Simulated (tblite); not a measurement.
**Geometry relaxation, with input and output: C2H9GeNSi (part 1 of 3)**

The run: geometry relaxation of C2H9GeNSi. Method and program: GFN2-xTB geometry optimisation, gas phase (tblite 0.8.0).

It belongs to a series of runs on one base structure; here: H on N replaced by vinyl.

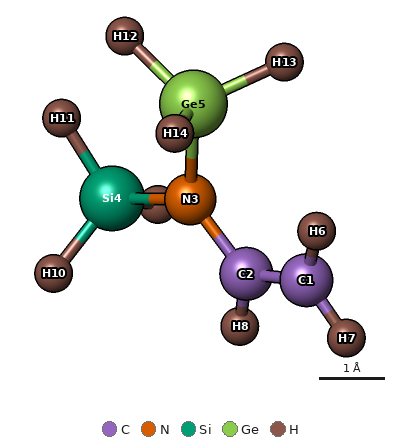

*The input geometry (ball-and-stick view, seen at a tilt; atoms are numbered from 1 in the order of the input). Sticks mark near contacts.*

Bond lengths as drawn: C–C 1.35 Å, C–H 1.07 to 1.08 Å, C–N 1.44 Å, Ge–H 1.54 to 1.55 Å, Ge–N 1.87 Å, H–Si 1.46 to 1.48 Å and N–Si 1.81 Å.

### The input
```
{"job": {"kind": "relax", "xc": "GFN2-xTB", "basis": "xTB"}, "charge": 0, "multiplicity": 1}
C     -1.001200    -1.877400     0.724500
C     -1.173000    -0.671400     0.153700
N     -0.064400     0.213400    -0.105600
Si    -0.427800     1.809100    -0.877800
Ge     1.714600    -0.181000     0.293800
H     -0.046100    -2.255800     1.012000
H     -1.874000    -2.496900     0.900600
H     -2.168600    -0.365100    -0.092400
H     -1.066400     1.579700    -2.171500
H     -1.337600     2.565600     0.003900
H      0.811900     2.562600    -1.066600
H      2.630500     0.993000    -0.133500
H      2.134300    -1.456000    -0.471000
H      1.867200    -0.420300     1.807700
```

The first line tells a small driver script what to run in tblite; the rest is the geometry in Å.

Machine: 1 CPU thread, shared host.

Run as:
```bash
OMP_NUM_THREADS=1 python <driver script> task.json out
```

### Log
```
step      E/eV     max force
  0    -420.01640    2.418
  1    -420.11414    1.162
  2    -420.15430    0.784
  3    -420.18539    0.579
  4    -420.22011    0.547
  5    -420.23835    0.396
  6    -420.24720    0.204
  7    -420.25297    0.198
  8    -420.26054    0.234
  9    -420.26640    0.262
 10    -420.27025    0.180
 11    -420.27242    0.122
 12    -420.27395    0.113
 13    -420.27525    0.109
 14    -420.27620    0.091
 15    -420.27682    0.063
 16    -420.27738    0.072
 17    -420.27796    0.071
 18    -420.27846    0.055
 19    -420.27884    0.046
 20    -420.27914    0.046
 21    -420.27946    0.060
 22    -420.27984    0.058
 23    -420.28019    0.056
 24    -420.28045    0.058
 25    -420.28062    0.038
 26    -420.28073    0.032
 27    -420.28081    0.025
 28    -420.28087    0.024
 29    -420.28092    0.021
 30    -420.28096    0.018
 31    -420.28098    0.013
 32    -420.28099    0.010
 33    -420.28100    0.010
 34    -420.28101    0.012
 35    -420.28102    0.012
 36    -420.28103    0.007
```

### Trajectory as extended XYZ (Å, eV, eV/Å), 37 frames, from step=0 to step=36
```
14
Properties=species:S:1:pos:R:3:forces:R:3 step=0 energy=-420.01640
C    -1.0012   -1.8774    0.7245   -0.8760   0.9200  -0.5330
C    -1.1730   -0.6714    0.1537    2.3160  -0.4200   0.5540
N    -0.0644    0.2134   -0.1056   -1.3790   0.5780  -0.4510
Si   -0.4278    1.8091   -0.8778   -0.0230  -0.9510   0.6610
Ge    1.7146   -0.1810    0.2938   -0.0200  -0.2600   0.0430
H    -0.0461   -2.2558    1.0120    0.3290  -0.0830   0.0680
H    -1.8740   -2.4969    0.9006    0.3060   0.0810  -0.0030
H    -2.1686   -0.3651   -0.0924   -0.0210   0.5010  -0.2610
H    -1.0664    1.5797   -2.1715   -0.0500  -0.0890  -0.0700
H    -1.3376    2.5656    0.0039    0.0860  -0.1310  -0.0520
H     0.8119    2.5626   -1.0666    0.0220  -0.1220   0.0610
H     2.6305    0.9930   -0.1335   -0.5190  -0.4620   0.1520
H     2.1343   -1.4560   -0.4710   -0.1210   0.3860   0.2550
H     1.8672   -0.4203    1.8077   -0.0490   0.0530  -0.4250
14
Properties=species:S:1:pos:R:3:forces:R:3 step=1 energy=-420.11414
C    -1.0137   -1.8643    0.7169    0.4310  -0.6740   0.3540
C    -1.1399   -0.6774    0.1616    0.0810   1.0860  -0.4060
N    -0.0841    0.2216   -0.1120   -0.3250   0.2910  -0.1800
Si   -0.4282    1.7955   -0.8684   -0.1290  -0.5040   0.3010
Ge    1.7143   -0.1847    0.2944   -0.1730  -0.1340  -0.0100
H    -0.0414   -2.2570    1.0130   -0.2240   0.0940  -0.0780
H    -1.8697   -2.4958    0.9006    0.1280   0.1090  -0.0370
H    -2.1689   -0.3579   -0.0961    0.8510   0.2040  -0.0270
H    -1.0671    1.5785   -2.1725    0.0010  -0.0740   0.0340
H    -1.3364    2.5638    0.0032    0.0710  -0.1230  -0.0280
H     0.8122    2.5609   -1.0657   -0.0690  -0.2130   0.0950
H     2.6231    0.9864   -0.1313   -0.4700  -0.4130   0.1340
H     2.1326   -1.4505   -0.4673   -0.1150   0.3110   0.2060
H     1.8665   -0.4196    1.8016   -0.0590   0.0410  -0.3580
14
Properties=species:S:1:pos:R:3:forces:R:3 step=2 energy=-420.15430
C    -1.0119   -1.8696    0.7194    0.4350   0.4640  -0.1580
C    -1.1265   -0.6633    0.1584   -0.4140  -0.2500   0.1170
N    -0.0963    0.2290   -0.1171    0.3820   0.1280  -0.0110
Si   -0.4302    1.7830   -0.8604   -0.1570   0.0010  -0.0370
Ge    1.7116   -0.1881    0.2945   -0.2540  -0.0490  -0.0300
H    -0.0431   -2.2560    1.0122   -0.0590  -0.0010  -0.0140
H    -1.8661   -2.4937    0.9000   -0.0140   0.0430  -0.0240
H    -2.1562   -0.3522   -0.0979    0.7520   0.2170  -0.0360
H    -1.0673    1.5769   -2.1724    0.0240  -0.0720   0.0940
H    -1.3349    2.5612    0.0025    0.0410  -0.1110   0.0030
H     0.8113    2.5570   -1.0640   -0.1380  -0.2780   0.1190
H     2.6133    0.9778   -0.1285   -0.4130  -0.3380   0.1050
H     2.1302   -1.4438   -0.4629   -0.1110   0.2190   0.1480
H     1.8654   -0.4187    1.7940   -0.0740   0.0260  -0.2760
14
Properties=species:S:1:pos:R:3:forces:R:3 step=3 energy=-420.18539
C    -1.0045   -1.8636    0.7176    0.0940   0.2080  -0.0770
C    -1.1236   -0.6603    0.1593   -0.1300  -0.1570   0.0840
N    -0.0980    0.2358   -0.1205    0.5110  -0.2150   0.1660
Si   -0.4340    1.7751   -0.8560   -0.1320   0.3140  -0.2350
Ge    1.7058   -0.1910    0.2941   -0.2880   0.0190  -0.0370
H    -0.0446   -2.2556    1.0116    0.1090  -0.0340   0.0220
H    -1.8641   -2.4918    0.8993    0.1390   0.1700  -0.0630
H    -2.1367   -0.3449   -0.0997    0.3630   0.2610  -0.0910
H    -1.0671    1.5747   -2.1708    0.0130  -0.0770   0.0910
H    -1.3332    2.5579    0.0021   -0.0080  -0.0810   0.0440
H     0.8085    2.5501   -1.0610   -0.1530  -0.2840   0.1200
H     2.6005    0.9669   -0.1251   -0.3360  -0.2400   0.0680
H     2.1269   -1.4361   -0.4577   -0.0980   0.1100   0.0820
H     1.8635   -0.4177    1.7848   -0.0840   0.0060  -0.1760
14
Properties=species:S:1:pos:R:3:forces:R:3 step=4 energy=-420.22011
C    -0.9960   -1.8560    0.7152   -0.0690  -0.0060   0.0070
C    -1.1175   -0.6554    0.1608    0.3190  -0.1170   0.0830
N    -0.0915    0.2387   -0.1211    0.4480  -0.2540   0.1840
Si   -0.4415    1.7715   -0.8551   -0.0330   0.3200  -0.2470
Ge    1.6922   -0.1944    0.2928   -0.2470   0.0310  -0.0060
H    -0.0434   -2.2558    1.0113    0.2100  -0.0330   0.0370
H    -1.8568   -2.4845    0.8967    0.1400   0.1850  -0.0690
H    -2.1061   -0.3293   -0.1046   -0.2030   0.3300  -0.1750
H    -1.0667    1.5701   -2.1671   -0.0420  -0.0930   0.0110
H    -1.3315    2.5518    0.0027   -0.0970  -0.0230   0.1110
H     0.8018    2.5352   -1.0545   -0.0790  -0.2110   0.0940
H     2.5766    0.9478   -0.1192   -0.1860  -0.0390  -0.0070
H     2.1206   -1.4239   -0.4493   -0.0690  -0.0640  -0.0220
H     1.8591   -0.4163    1.7692   -0.0930  -0.0260  -0.0010
14
Properties=species:S:1:pos:R:3:forces:R:3 step=5 energy=-420.23835
C    -0.9898   -1.8521    0.7144   -0.0500  -0.0910   0.0490
C    -1.1081   -0.6529    0.1626    0.2780   0.0190  -0.0040
N    -0.0808    0.2380   -0.1192    0.2280  -0.0660   0.0740
Si   -0.4467    1.7726   -0.8575    0.0150   0.1180  -0.1060
Ge    1.6794   -0.1965    0.2920   -0.0950  -0.0200   0.0330
H    -0.0398   -2.2562    1.0116    0.2240  -0.0280   0.0390
H    -1.8504   -2.4772    0.8940    0.0680   0.1320  -0.0520
H    -2.0893   -0.3134   -0.1108   -0.2580   0.2640  -0.1430
H    -1.0674    1.5655   -2.1648   -0.0860  -0.1060  -0.0610
H    -1.3321    2.5475    0.0050   -0.1330  -0.0030   0.1330
H     0.7964    2.5222   -1.0488    0.0280  -0.1140   0.0600
H     2.5580    0.9349   -0.1155   -0.0710   0.1100  -0.0610
H     2.1153   -1.4171   -0.4443   -0.0520  -0.1640  -0.0800
H     1.8547   -0.4159    1.7591   -0.0950  -0.0490   0.1200
14
Properties=species:S:1:pos:R:3:forces:R:3 step=6 energy=-420.24720
C    -0.9862   -1.8512    0.7148    0.0580  -0.0180   0.0270
C    -1.1007   -0.6513    0.1631    0.0860   0.0930  -0.0640
N    -0.0715    0.2377   -0.1176   -0.0050   0.0640  -0.0150
Si   -0.4491    1.7744   -0.8600   -0.0040  -0.0210   0.0110
Ge    1.6717   -0.1981    0.2923    0.0800  -0.0670   0.0510
H    -0.0345   -2.2568    1.0123    0.1530  -0.0050   0.0210
H    -1.8467   -2.4716    0.8918   -0.0060   0.0630  -0.0290
H    -2.0839   -0.3011   -0.1160   -0.0780   0.1480  -0.0660
H    -1.0693    1.5612   -2.1648   -0.0960  -0.1070  -0.0770
H    -1.3348    2.5453    0.0085   -0.1150  -0.0220   0.1060
H     0.7945    2.5137   -1.0449    0.0980  -0.0470   0.0360
H     2.5475    0.9305   -0.1149   -0.0250   0.1540  -0.0760
H     2.1117   -1.4166   -0.4431   -0.0510  -0.1780  -0.0860
H     1.8508   -0.4166    1.7562   -0.0940  -0.0580   0.1610
14
Properties=species:S:1:pos:R:3:forces:R:3 step=7 energy=-420.25297
C    -0.9829   -1.8504    0.7153    0.1090   0.0600  -0.0070
C    -1.0962   -0.6494    0.1623   -0.0550   0.0890  -0.0730
N    -0.0663    0.2385   -0.1168   -0.1120   0.1180  -0.0570
Si   -0.4505    1.7754   -0.8614   -0.0340  -0.0670   0.0580
Ge    1.6694   -0.2002    0.2935    0.1750  -0.0810   0.0460
H    -0.0288   -2.2572    1.0131    0.0660   0.0270  -0.0020
H    -1.8451   -2.4676    0.8902   -0.0150   0.0360  -0.0170
H    -2.0825   -0.2921   -0.1199    0.0790   0.0540  -0.0060
H    -1.0721    1.5570   -2.1662   -0.0830  -0.0960  -0.0490
H    -1.3384    2.5436    0.0124   -0.0790  -0.0490   0.0650
H     0.7953    2.5085   -1.0422    0.1120  -0.0180   0.0230
H     2.5416    0.9314   -0.1160   -0.0180   0.1370  -0.0670
H     2.1088   -1.4199   -0.4443   -0.0560  -0.1520  -0.0670
H     1.8469   -0.4181    1.7580   -0.0890  -0.0580   0.1520
14
Properties=species:S:1:pos:R:3:forces:R:3 step=8 energy=-420.26054
C    -0.9767   -1.8476    0.7155    0.1150   0.1320  -0.0470
C    -1.0910   -0.6455    0.1601   -0.1590   0.0570  -0.0530
N    -0.0609    0.2414   -0.1166   -0.1520   0.1250  -0.0740
Si   -0.4533    1.7763   -0.8627   -0.0580  -0.0660   0.0710
Ge    1.6700   -0.2046    0.2959    0.2160  -0.0670   0.0240
H    -0.0196   -2.2571    1.0141   -0.0580   0.0800  -0.0390
H    -1.8427   -2.4610    0.8875    0.0170   0.0230  -0.0070
H    -2.0791   -0.2787   -0.1254    0.2180  -0.0630   0.0580
H    -1.0777    1.5491   -2.1690   -0.0510  -0.0690   0.0170
H    -1.3450    2.5403    0.0190   -0.0250  -0.0840   0.0000
H     0.7988    2.5008   -1.0379    0.0840   0.0000   0.0100
H     2.5333    0.9354   -0.1190   -0.0120   0.0860  -0.0420
H     2.1036   -1.4278   -0.4474   -0.0600  -0.0980  -0.0290
H     1.8396   -0.4215    1.7638   -0.0760  -0.0540   0.1110
14
Properties=species:S:1:pos:R:3:forces:R:3 step=9 energy=-420.26640
C    -0.9701   -1.8431    0.7149    0.0620   0.1370  -0.0640
C    -1.0874   -0.6412    0.1574   -0.1330   0.0290  -0.0200
N    -0.0582    0.2455   -0.1173   -0.0860   0.0750  -0.0520
Si   -0.4568    1.7767   -0.8631   -0.0440  -0.0270   0.0430
Ge    1.6738   -0.2095    0.2984    0.1580  -0.0290  -0.0010
H    -0.0122   -2.2555    1.0143   -0.1250   0.1180  -0.0630
H    -1.8396   -2.4542    0.8847    0.0570   0.0220  -0.0010
H    -2.0731   -0.2673   -0.1295    0.2150  -0.1260   0.0810
H    -1.0836    1.5407   -2.1709   -0.0210  -0.0400   0.0760
H    -1.3514    2.5356    0.0249    0.0090  -0.0990  -0.0450
H     0.8030    2.4935   -1.0338    0.0270   0.0010   0.0020
H     2.5253    0.9404   -0.1224   -0.0010   0.0340  -0.0160
H     2.0978   -1.4366   -0.4505   -0.0570  -0.0490   0.0050
H     1.8317   -0.4255    1.7708   -0.0600  -0.0480   0.0560
14
Properties=species:S:1:pos:R:3:forces:R:3 step=10 energy=-420.27025
C    -0.9651   -1.8381    0.7135   -0.0070   0.0900  -0.0550
C    -1.0854   -0.6373    0.1553   -0.0230   0.0190   0.0070
N    -0.0572    0.2492   -0.1185    0.0200   0.0130  -0.0160
Si   -0.4599    1.7768   -0.8629   -0.0060   0.0120   0.0050
Ge    1.6784   -0.2133    0.3001    0.0570   0.0090  -0.0140
H    -0.0087   -2.2522    1.0133   -0.1120   0.1250  -0.0640
H    -1.8358   -2.4486    0.8827    0.0690   0.0190   0.0020
H    -2.0660   -0.2610   -0.1314    0.0990  -0.1200   0.0620
H    -1.0882    1.5340   -2.1708   -0.0060  -0.0190   0.1010
H    -1.3559    2.5306    0.0285    0.0150  -0.0890  -0.0580
H     0.8062    2.4881   -1.0308   -0.0240  -0.0010  -0.0030
H     2.5194    0.9443   -0.1250    0.0150   0.0000   0.0010
H     2.0926   -1.4437   -0.4527   -0.0500  -0.0180   0.0250
H     1.8248   -0.4292    1.7765   -0.0460  -0.0400   0.0070
14
Properties=species:S:1:pos:R:3:forces:R:3 step=11 energy=-420.27242
C    -0.9630   -1.8341    0.7118   -0.0470   0.0350  -0.0330
C    -1.0842   -0.6346    0.1543    0.0680   0.0250   0.0140
N    -0.0564    0.2513   -0.1194    0.0900  -0.0180   0.0070
Si   -0.4614    1.7769   -0.8626    0.0290   0.0210  -0.0150
Ge    1.6818   -0.2151    0.3007   -0.0160   0.0260  -0.0120
H    -0.0089   -2.2481    1.0116   -0.0470   0.1020  -0.0470
H    -1.8325   -2.4453    0.8817    0.0470   0.0110   0.0020
H    -2.0609   -0.2599   -0.1313   -0.0250  -0.0740   0.0270
H    -1.0907    1.5302   -2.1688   -0.0070  -0.0100   0.0910
H    -1.3580    2.5263    0.0292    0.0000  -0.0660  -0.0440
H     0.8074    2.4853   -1.0293   -0.0440   0.0020  -0.0060
H     2.5167    0.9463   -0.1264    0.0280  -0.0130   0.0080
H     2.0890   -1.4477   -0.4533   -0.0410  -0.0060   0.0310
H     1.8204   -0.4319    1.7796   -0.0360  -0.0340  -0.0230
14
Properties=species:S:1:pos:R:3:forces:R:3 step=12 energy=-420.27395
C    -0.9625   -1.8310    0.7101   -0.0510  -0.0060  -0.0110
C    -1.0824   -0.6322    0.1538    0.0960   0.0350   0.0070
N    -0.0546    0.2526   -0.1200    0.1100  -0.0230   0.0140
Si   -0.4618    1.7770   -0.8624    0.0500   0.0090  -0.0150
Ge    1.6839   -0.2157    0.3009   -0.0480   0.0260  -0.0030
H    -0.0103   -2.2434    1.0095    0.0260   0.0670  -0.0240
H    -1.8296   -2.4433    0.8811    0.0100   0.0010   0.0020
H    -2.0579   -0.2612   -0.1305   -0.0970  -0.0220  -0.0040
H    -1.0924    1.5277   -2.1657   -0.0160  -0.0100   0.0620
H    -1.3592    2.5222    0.0286   -0.0180  -0.0420  -0.0230
H     0.8073    2.4838   -1.0286   -0.0380   0.0130  -0.0100
H     2.5158    0.9474   -0.1270    0.0370  -0.0190   0.0120
H     2.0859   -1.4502   -0.4529   -0.0340   0.0000   0.0320
H     1.8170   -0.4343    1.7810   -0.0280  -0.0280  -0.0380
```

Cost: the GFN2-xTB geometry optimisation behind this (14 atoms in its input) took 0.18 s on one thread of Arm Neoverse V2, with a peak memory of 0.18 GiB. The machine was shared with other jobs.
